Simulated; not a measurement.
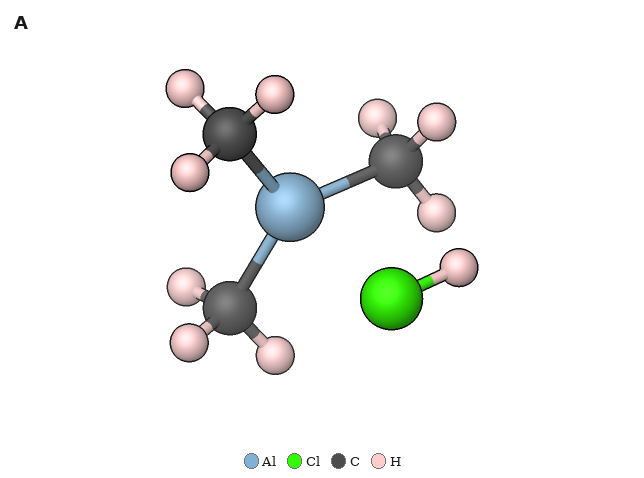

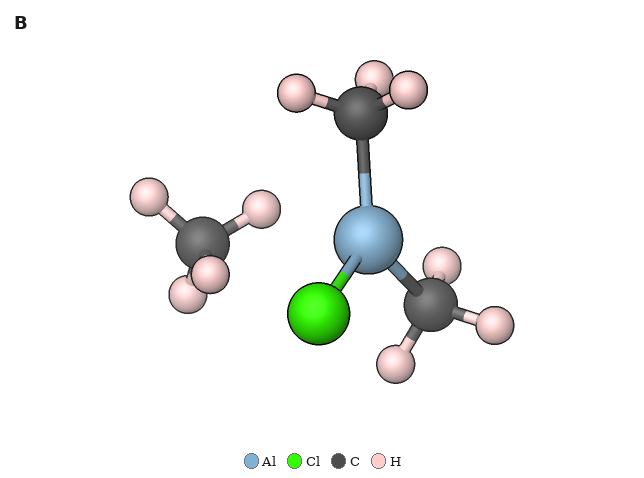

2 stationary structures of one formula. Geometries: PBE0-D4/def2-TZVP. Electronic energies: BHLYP-D4/def2-TZVPP, without zero-point energy. Each is one conformer, not always the lowest.

Rank them by energy, lowest first.

B is lowest (a saddle point of order 1); A lies 1.877 eV above it (a minimum).

Give E(B) − E(A) in eV at these levels too: r2SCAN-D4/def2-TZVPP; r2SCAN0-D4/def2-TZVPP; SPW92 (LDA)/def2-SVP; BLYP-D4/def2-TZVPP; RHF-CCSD(T) (frozen core)/def2-TZVPP; SPW92 (LDA)/def2-TZVPP; B3LYP-D4/6-31G; PBE0-D4/def2-TZVP.

```json
{"level": "r2SCAN-D4/def2-TZVPP", "E(B) − E(A) (eV)": "−1.819"}
{"level": "r2SCAN0-D4/def2-TZVPP", "E(B) − E(A) (eV)": "−1.838"}
{"level": "SPW92 (LDA)/def2-SVP", "E(B) − E(A) (eV)": "−1.664"}
{"level": "BLYP-D4/def2-TZVPP", "E(B) − E(A) (eV)": "−1.778"}
{"level": "RHF-CCSD(T) (frozen core)/def2-TZVPP", "E(B) − E(A) (eV)": "−1.760"}
{"level": "SPW92 (LDA)/def2-TZVPP", "E(B) − E(A) (eV)": "−1.641"}
{"level": "B3LYP-D4/6-31G", "E(B) − E(A) (eV)": "−2.005"}
{"level": "PBE0-D4/def2-TZVP", "E(B) − E(A) (eV)": "−1.788"}
```

Run times: 18 timed runs behind this (inputs of 15 atoms) took 0.4 s to 2.3 min of wall time each (median 2 s), on 8 threads of AMD EPYC 7B13. Of these: B3LYP-D4/6-31G (2 runs), 0.55 s each; PBE0-D4/def2-TZVP vibrational analysis (2 runs), 2.3 min each. This isn't a like-for-like benchmark. The hosts were shared with other jobs. The program was a development build.
